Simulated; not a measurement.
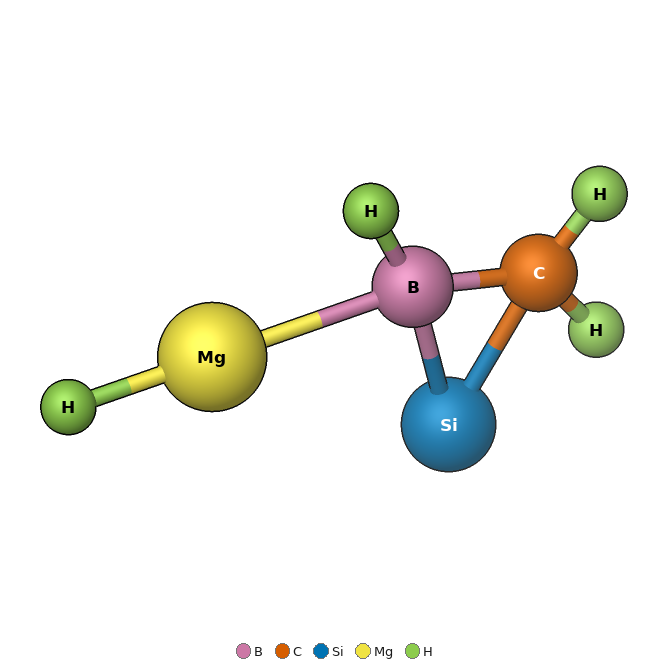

The species has charge +1 and is a spin singlet. The computed structure is the end point of a PBE0-D4/def2-TZVP optimisation. No frequency run is at hand to confirm it as a minimum. Properties computed with RHF-CCSD(T), frozen core/def2-TZVPP.

### Give the T1 diagnostic at this level.

0.012.

Timing: the CCSD(T)/def2-TZVPP run behind this (8 atoms in its input) needed 45 s of wall time on 2 threads of Intel Xeon Platinum 8259CL. The host was shared, so the time is rough. The program was a development build.
